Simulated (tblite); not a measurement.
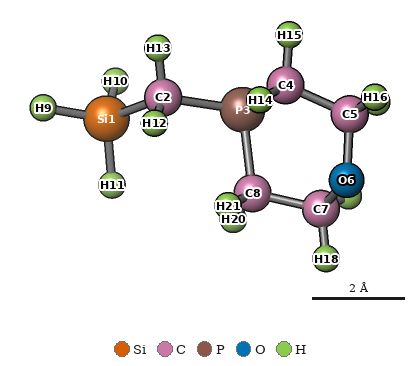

**Figure 1.** The structure as given in the input (ball-and-stick view, seen at a tilt; atoms are numbered from 1 in the order of the input). Bond lengths as drawn: C–C 1.53 to 1.54 Å, C–H 1.08 to 1.11 Å, C–O 1.44 Å, C–P 1.84 to 1.88 Å, C–Si 1.87 Å and H–Si 1.48 to 1.49 Å.

Geometry relaxation, with input and output: C$_{5}$H$_{13}$OPSi (part 1 of 4)

C$_{5}$H$_{13}$OPSi, computed with GFN2-xTB geometry optimisation, gas phase (tblite 0.8.0).

Input file
```
{"job": {"kind": "relax", "xc": "GFN2-xTB", "basis": "xTB"}, "charge": 0, "multiplicity": 1}
Si     3.230400    -0.273900     0.390400
C      1.711900     0.816400     0.294600
P      0.206300    -0.116200     0.809300
C     -1.080800     1.235000     0.582700
C     -2.467100     0.607900     0.398700
O     -2.548700    -0.139400    -0.833900
C     -1.734500    -1.321400    -0.805600
C     -0.234000    -0.988600    -0.775000
H      4.426600     0.503100    -0.013600
H      3.454200    -0.783100     1.771800
H      3.098000    -1.426400    -0.542600
H      1.596900     1.222700    -0.700600
H      1.840700     1.660400     0.996500
H     -0.817100     1.830000    -0.288700
H     -1.075600     1.884500     1.474700
H     -3.208500     1.414800     0.327700
H     -2.762600    -0.024500     1.236200
H     -1.962600    -1.887500    -1.716900
H     -2.035800    -1.951000     0.050800
H      0.357400    -1.907700    -0.855800
H     -0.004100    -0.338400    -1.624800
```

The first line tells a small driver script what to run in tblite; the rest is the geometry in Å.

Run as:
```bash
OMP_NUM_THREADS=1 python <driver script> task.json out
```

Output
```
step      E/eV     max force
  0    -697.59995    1.240
  1    -697.65655    0.505
  2    -697.67469    0.313
  3    -697.68396    0.256
  4    -697.69354    0.284
  5    -697.70001    0.200
  6    -697.70377    0.125
  7    -697.70515    0.071
  8    -697.70593    0.064
  9    -697.70672    0.075
 10    -697.70749    0.070
 11    -697.70809    0.054
 12    -697.70853    0.051
 13    -697.70889    0.042
 14    -697.70920    0.048
 15    -697.70938    0.031
 16    -697.70948    0.018
 17    -697.70956    0.021
 18    -697.70965    0.029
 19    -697.70975    0.029
 20    -697.70984    0.023
 21    -697.70992    0.024
 22    -697.70999    0.021
 23    -697.71005    0.022
 24    -697.71012    0.024
 25    -697.71018    0.026
 26    -697.71024    0.022
 27    -697.71031    0.019
 28    -697.71039    0.025
 29    -697.71050    0.038
 30    -697.71064    0.046
 31    -697.71082    0.046
 32    -697.71104    0.037
 33    -697.71123    0.031
 34    -697.71137    0.028
 35    -697.71152    0.029
 36    -697.71170    0.037
 37    -697.71195    0.051
 38    -697.71223    0.058
 39    -697.71248    0.045
 40    -697.71267    0.028
 41    -697.71281    0.031
 42    -697.71292    0.027
 43    -697.71301    0.027
 44    -697.71307    0.014
 45    -697.71312    0.015
 46    -697.71316    0.019
 47    -697.71321    0.024
 48    -697.71325    0.019
 49    -697.71329    0.015
 50    -697.71332    0.013
 51    -697.71336    0.018
 52    -697.71340    0.019
 53    -697.71345    0.018
 54    -697.71352    0.024
 55    -697.71362    0.026
 56    -697.71375    0.032
 57    -697.71388    0.027
 58    -697.71397    0.018
 59    -697.71404    0.022
 60    -697.71411    0.024
 61    -697.71418    0.026
 62    -697.71424    0.017
 63    -697.71430    0.018
 64    -697.71437    0.020
 65    -697.71446    0.024
 66    -697.71457    0.021
 67    -697.71465    0.016
 68    -697.71471    0.015
 69    -697.71476    0.015
 70    -697.71479    0.014
 71    -697.71483    0.012
 72    -697.71486    0.014
 73    -697.71490    0.015
 74    -697.71494    0.015
 75    -697.71497    0.009
```

Trajectory as extended XYZ (Å, eV, eV/Å), 39 of the 76 frames kept, from step=0 to step=75
```
21
Properties=species:S:1:pos:R:3:forces:R:3 step=0 energy=-697.59995
Si    3.2304   -0.2739    0.3904    0.9450  -0.7970   0.0970
C     1.7119    0.8164    0.2946   -0.1780   0.4660   0.3790
P     0.2063   -0.1162    0.8093   -0.4060   0.0430   0.2870
C    -1.0808    1.2350    0.5827    0.0840  -0.2900   0.4720
C    -2.4671    0.6079    0.3987    0.0970   0.0540  -1.0080
O    -2.5487   -0.1394   -0.8339    0.3930  -0.2420   0.8320
C    -1.7345   -1.3214   -0.8056   -0.2320   0.5120   0.0880
C    -0.2340   -0.9886   -0.7750   -0.0860  -0.0300  -0.0170
H     4.4266    0.5031   -0.0136   -0.2630  -0.0910   0.0550
H     3.4542   -0.7831    1.7718   -0.1600   0.1730  -0.4150
H     3.0980   -1.4264   -0.5426    0.0050   0.2970   0.2470
H     1.5969    1.2227   -0.7006   -0.1330   0.1900  -0.2980
H     1.8407    1.6604    0.9965   -0.1640  -0.2720  -0.2240
H    -0.8171    1.8300   -0.2887   -0.0620   0.1110  -0.1520
H    -1.0756    1.8845    1.4747   -0.0360  -0.2030  -0.2520
H    -3.2085    1.4148    0.3277    0.0060  -0.1780  -0.2370
H    -2.7626   -0.0245    1.2362    0.1900  -0.2080   0.1760
H    -1.9626   -1.8875   -1.7169   -0.0900   0.2540   0.0200
H    -2.0358   -1.9510    0.0508    0.1880   0.1660  -0.0170
H     0.3574   -1.9077   -0.8558   -0.1140   0.0820   0.0000
H    -0.0041   -0.3384   -1.6248    0.0170  -0.0360  -0.0320
21
Properties=species:S:1:pos:R:3:forces:R:3 step=2 energy=-697.67469
Si    3.2542   -0.2940    0.3927    0.0310  -0.0050  -0.0280
C     1.7095    0.8229    0.3009    0.0920  -0.2130  -0.0810
P     0.1951   -0.1155    0.8184   -0.0300  -0.0200   0.0860
C    -1.0782    1.2281    0.5895   -0.0060  -0.0180  -0.1060
C    -2.4636    0.6058    0.3789    0.0630  -0.0220   0.1440
O    -2.5398   -0.1452   -0.8143   -0.0630  -0.0160  -0.0400
C    -1.7386   -1.3091   -0.8019    0.0950   0.0010   0.0580
C    -0.2370   -0.9877   -0.7748   -0.0200   0.0760   0.0590
H     4.4193    0.5007   -0.0122   -0.0300   0.0030  -0.0060
H     3.4494   -0.7784    1.7602   -0.0570   0.0070  -0.0440
H     3.0982   -1.4183   -0.5356    0.0060   0.0100   0.0350
H     1.5924    1.2280   -0.7072   -0.0860   0.0300   0.0460
H     1.8356    1.6558    0.9927   -0.0820   0.0240   0.0290
H    -0.8195    1.8313   -0.2899   -0.0370  -0.0340   0.0550
H    -1.0774    1.8789    1.4689   -0.0640  -0.0720  -0.0230
H    -3.2088    1.4091    0.3176    0.0130  -0.1490  -0.2720
H    -2.7543   -0.0279    1.2377    0.2180   0.0140  -0.0570
H    -1.9664   -1.8769   -1.7154   -0.1090   0.2870   0.0590
H    -2.0289   -1.9454    0.0509    0.1530   0.0770   0.0720
H     0.3533   -1.9054   -0.8557   -0.1050   0.0360   0.0150
H    -0.0034   -0.3397   -1.6256    0.0190  -0.0150   0.0000
21
Properties=species:S:1:pos:R:3:forces:R:3 step=4 energy=-697.69354
Si    3.2642   -0.3009    0.3914   -0.2030   0.1920  -0.0530
C     1.7136    0.8134    0.2993   -0.0180  -0.0460  -0.0030
P     0.1901   -0.1168    0.8266    0.1390  -0.0240  -0.0630
C    -1.0774    1.2246    0.5862    0.0000   0.0460  -0.0220
C    -2.4584    0.6036    0.3786   -0.0040   0.0140   0.0340
O    -2.5404   -0.1484   -0.8089   -0.0780   0.0240  -0.0960
C    -1.7346   -1.3035   -0.7967    0.0270  -0.0020   0.0110
C    -0.2388   -0.9824   -0.7710    0.0600   0.0480   0.0310
H     4.4154    0.5005   -0.0124    0.0920   0.0620  -0.0400
H     3.4439   -0.7766    1.7540   -0.0110  -0.0580   0.1210
H     3.0987   -1.4157   -0.5314    0.0070  -0.1320  -0.0780
H     1.5850    1.2313   -0.7060   -0.0490  -0.0710   0.1200
H     1.8282    1.6538    0.9920   -0.0340  -0.0990  -0.0320
H    -0.8226    1.8300   -0.2877    0.0230   0.0150  -0.0450
H    -1.0825    1.8722    1.4655   -0.0530  -0.0080   0.0390
H    -3.2084    1.3974    0.2960   -0.0120  -0.0640  -0.1340
H    -2.7368   -0.0289    1.2358    0.1110  -0.0300   0.0650
H    -1.9751   -1.8545   -1.7117   -0.0680   0.1110  -0.0270
H    -2.0160   -1.9386    0.0563    0.0990  -0.0010   0.1140
H     0.3448   -1.9023   -0.8545   -0.0530  -0.0070   0.0300
H    -0.0018   -0.3410   -1.6255    0.0240   0.0260   0.0270
21
Properties=species:S:1:pos:R:3:forces:R:3 step=6 energy=-697.70377
Si    3.2620   -0.2973    0.3882   -0.0460   0.0200  -0.0110
C     1.7140    0.8061    0.2987   -0.1000   0.0640   0.0390
P     0.1934   -0.1186    0.8290    0.0350  -0.0010  -0.0450
C    -1.0763    1.2243    0.5834    0.0230   0.0280   0.0180
C    -2.4553    0.6022    0.3781   -0.0190   0.0000  -0.0640
O    -2.5438   -0.1498   -0.8084    0.0120  -0.0070   0.0190
C    -1.7315   -1.2988   -0.7926   -0.0350   0.0160  -0.0150
C    -0.2370   -0.9766   -0.7674    0.0180  -0.0150  -0.0370
H     4.4173    0.5036   -0.0147    0.0420   0.0340  -0.0250
H     3.4392   -0.7781    1.7553   -0.0170  -0.0180   0.0260
H     3.0995   -1.4206   -0.5323    0.0160  -0.0600  -0.0310
H     1.5771    1.2297   -0.6997   -0.0400  -0.0570   0.0090
H     1.8215    1.6467    0.9901    0.0070  -0.0590   0.0220
H    -0.8230    1.8303   -0.2892    0.0490   0.0360  -0.0570
H    -1.0888    1.8674    1.4653   -0.0280   0.0230   0.0370
H    -3.2093    1.3866    0.2747   -0.0400   0.0180   0.0120
H    -2.7191   -0.0312    1.2383    0.0260  -0.0080   0.0590
H    -1.9843   -1.8342   -1.7110   -0.0020  -0.0370  -0.0390
H    -2.0017   -1.9337    0.0659    0.0530   0.0050   0.0430
H     0.3365   -1.9010   -0.8520    0.0050  -0.0400   0.0240
H     0.0009   -0.3399   -1.6241    0.0410   0.0560   0.0170
21
Properties=species:S:1:pos:R:3:forces:R:3 step=8 energy=-697.70593
Si    3.2590   -0.2955    0.3869    0.0280  -0.0360  -0.0090
C     1.7099    0.8068    0.2999   -0.0110  -0.0030   0.0050
P     0.1951   -0.1191    0.8274   -0.0640  -0.0040   0.0060
C    -1.0753    1.2260    0.5830   -0.0040   0.0210  -0.0140
C    -2.4555    0.6021    0.3765    0.0070   0.0150   0.0070
O    -2.5442   -0.1503   -0.8082    0.0060  -0.0110   0.0150
C    -1.7320   -1.2980   -0.7928    0.0100  -0.0130  -0.0180
C    -0.2360   -0.9763   -0.7687   -0.0050  -0.0150  -0.0310
H     4.4195    0.5057   -0.0163   -0.0250  -0.0040  -0.0040
H     3.4375   -0.7792    1.7566   -0.0250   0.0080  -0.0340
H     3.1006   -1.4243   -0.5339    0.0180   0.0030   0.0120
H     1.5735    1.2266   -0.6983   -0.0440  -0.0140  -0.0320
H     1.8207    1.6434    0.9916    0.0010   0.0090   0.0560
H    -0.8206    1.8319   -0.2917    0.0320   0.0130   0.0030
H    -1.0913    1.8677    1.4671   -0.0140   0.0080  -0.0030
H    -3.2114    1.3855    0.2718   -0.0190   0.0030   0.0320
H    -2.7147   -0.0315    1.2411    0.0200   0.0280  -0.0010
H    -1.9860   -1.8326   -1.7125    0.0070  -0.0390   0.0010
H    -1.9966   -1.9325    0.0695    0.0380   0.0200  -0.0030
H     0.3353   -1.9028   -0.8504    0.0050  -0.0200   0.0060
H     0.0035   -0.3369   -1.6230    0.0380   0.0320   0.0070
21
Properties=species:S:1:pos:R:3:forces:R:3 step=10 energy=-697.70749
Si    3.2584   -0.2963    0.3851    0.0000  -0.0020  -0.0150
C     1.7059    0.8072    0.3014    0.0490  -0.0490  -0.0110
P     0.1916   -0.1198    0.8264   -0.0520  -0.0010   0.0210
C    -1.0750    1.2291    0.5817   -0.0230   0.0100  -0.0250
C    -2.4552    0.6035    0.3757    0.0110   0.0170   0.0310
O    -2.5443   -0.1514   -0.8071   -0.0130   0.0000  -0.0130
C    -1.7315   -1.2983   -0.7944    0.0360  -0.0110  -0.0090
C    -0.2353   -0.9772   -0.7721    0.0080   0.0130   0.0080
H     4.4191    0.5071   -0.0179   -0.0480  -0.0180   0.0030
H     3.4341   -0.7796    1.7552   -0.0200   0.0070  -0.0320
H     3.1029   -1.4272   -0.5344    0.0160   0.0140   0.0140
H     1.5672    1.2230   -0.6993   -0.0280   0.0070   0.0150
H     1.8202    1.6410    0.9969   -0.0130   0.0020   0.0120
H    -0.8160    1.8344   -0.2934    0.0090   0.0040   0.0360
H    -1.0943    1.8688    1.4681    0.0030   0.0020  -0.0320
H    -3.2145    1.3849    0.2724    0.0050  -0.0160   0.0270
H    -2.7097   -0.0294    1.2434    0.0150   0.0360  -0.0230
H    -1.9866   -1.8348   -1.7135    0.0010  -0.0250   0.0300
H    -1.9895   -1.9302    0.0720    0.0200   0.0070  -0.0220
H     0.3349   -1.9057   -0.8488   -0.0010   0.0170  -0.0150
H     0.0087   -0.3322   -1.6216    0.0250  -0.0140   0.0000
21
Properties=species:S:1:pos:R:3:forces:R:3 step=12 energy=-697.70853
Si    3.2580   -0.2974    0.3828   -0.0300   0.0120  -0.0070
C     1.7050    0.8050    0.3024   -0.0030  -0.0260   0.0080
P     0.1865   -0.1203    0.8270    0.0190   0.0060   0.0100
C    -1.0758    1.2318    0.5796   -0.0010  -0.0050  -0.0040
C    -2.4543    0.6051    0.3755   -0.0030  -0.0040  -0.0140
O    -2.5448   -0.1524   -0.8063   -0.0050   0.0030  -0.0150
C    -1.7294   -1.2984   -0.7959    0.0100   0.0140   0.0050
C    -0.2342   -0.9767   -0.7739    0.0140   0.0220   0.0230
H     4.4161    0.5072   -0.0191   -0.0220  -0.0020  -0.0050
H     3.4302   -0.7795    1.7522   -0.0090  -0.0030  -0.0040
H     3.1057   -1.4288   -0.5340    0.0100  -0.0050  -0.0070
H     1.5606    1.2206   -0.6986   -0.0060   0.0080   0.0500
H     1.8186    1.6385    1.0009   -0.0130  -0.0290  -0.0320
H    -0.8121    1.8368   -0.2930   -0.0020   0.0170   0.0120
H    -1.0965    1.8696    1.4669    0.0100   0.0140  -0.0220
H    -3.2166    1.3832    0.2736    0.0030  -0.0020   0.0170
H    -2.7045   -0.0260    1.2442    0.0020   0.0090   0.0010
H    -1.9874   -1.8373   -1.7126    0.0030  -0.0180   0.0250
H    -1.9825   -1.9279    0.0730    0.0030  -0.0110  -0.0130
H     0.3343   -1.9066   -0.8485    0.0070   0.0300  -0.0190
H     0.0143   -0.3296   -1.6205    0.0140  -0.0290  -0.0070
21
Properties=species:S:1:pos:R:3:forces:R:3 step=14 energy=-697.70920
Si    3.2561   -0.2977    0.3810   -0.0130  -0.0140   0.0030
C     1.7041    0.8018    0.3035   -0.0450   0.0060   0.0160
P     0.1843   -0.1202    0.8283    0.0260  -0.0010   0.0060
C    -1.0763    1.2330    0.5781    0.0190  -0.0050   0.0080
C    -2.4539    0.6059    0.3746   -0.0040  -0.0090  -0.0240
O    -2.5453   -0.1529   -0.8068    0.0070   0.0000  -0.0010
C    -1.7274   -1.2976   -0.7965   -0.0120   0.0120   0.0110
C    -0.2327   -0.9751   -0.7736    0.0010   0.0060   0.0050
H     4.4124    0.5071   -0.0202   -0.0020   0.0130  -0.0120
H     3.4271   -0.7795    1.7498   -0.0040  -0.0090   0.0110
H     3.1081   -1.4299   -0.5342    0.0030  -0.0150  -0.0190
H     1.5560    1.2200   -0.6951    0.0000   0.0100   0.0190
H     1.8169    1.6352    1.0015    0.0000  -0.0180  -0.0120
H    -0.8098    1.8395   -0.2919   -0.0050   0.0170  -0.0170
H    -1.0971    1.8712    1.4645    0.0060   0.0180  -0.0010
H    -3.2178    1.3822    0.2759   -0.0040   0.0110  -0.0010
H    -2.7014   -0.0233    1.2446   -0.0050  -0.0170   0.0100
H    -1.9874   -1.8404   -1.7101    0.0130  -0.0040   0.0080
H    -1.9782   -1.9273    0.0725   -0.0050  -0.0100   0.0070
H     0.3346   -1.9051   -0.8497    0.0170   0.0160  -0.0050
H     0.0187   -0.3300   -1.6204    0.0060  -0.0090  -0.0110
21
Properties=species:S:1:pos:R:3:forces:R:3 step=16 energy=-697.70948
Si    3.2544   -0.2984    0.3804    0.0020  -0.0170   0.0010
C     1.7019    0.8004    0.3045   -0.0060   0.0040   0.0020
P     0.1843   -0.1203    0.8292   -0.0110  -0.0060   0.0030
C    -1.0757    1.2335    0.5776    0.0050   0.0050   0.0000
C    -2.4539    0.6060    0.3736    0.0040   0.0030   0.0060
O    -2.5453   -0.1530   -0.8074    0.0060   0.0000   0.0050
C    -1.7269   -1.2970   -0.7962   -0.0010  -0.0060   0.0080
C    -0.2319   -0.9741   -0.7733   -0.0030  -0.0030  -0.0050
H     4.4105    0.5077   -0.0212   -0.0110   0.0080  -0.0080
H     3.4256   -0.7801    1.7494   -0.0040  -0.0080   0.0070
H     3.1093   -1.4312   -0.5353    0.0000  -0.0080  -0.0140
H     1.5542    1.2203   -0.6926   -0.0050   0.0110  -0.0060
H     1.8163    1.6333    1.0014    0.0040   0.0050   0.0170
H    -0.8092    1.8414   -0.2921   -0.0070  -0.0010  -0.0100
H    -1.0968    1.8730    1.4633    0.0030   0.0080   0.0000
H    -3.2184    1.3825    0.2772    0.0040   0.0040  -0.0100
H    -2.7005   -0.0228    1.2450   -0.0010  -0.0130  -0.0070
H    -1.9865   -1.8423   -1.7085    0.0130   0.0060   0.0000
H    -1.9768   -1.9277    0.0725   -0.0060   0.0010   0.0120
H     0.3359   -1.9036   -0.8506    0.0150   0.0050   0.0040
H     0.0208   -0.3307   -1.6210   -0.0030   0.0030  -0.0050
```

The GFN2-xTB geometry optimisation behind this (21 atoms in its input) took 0.54 s of wall time on one thread of AMD EPYC 9R14, with a peak memory of 0.18 GiB. The host was shared, so the time is rough.
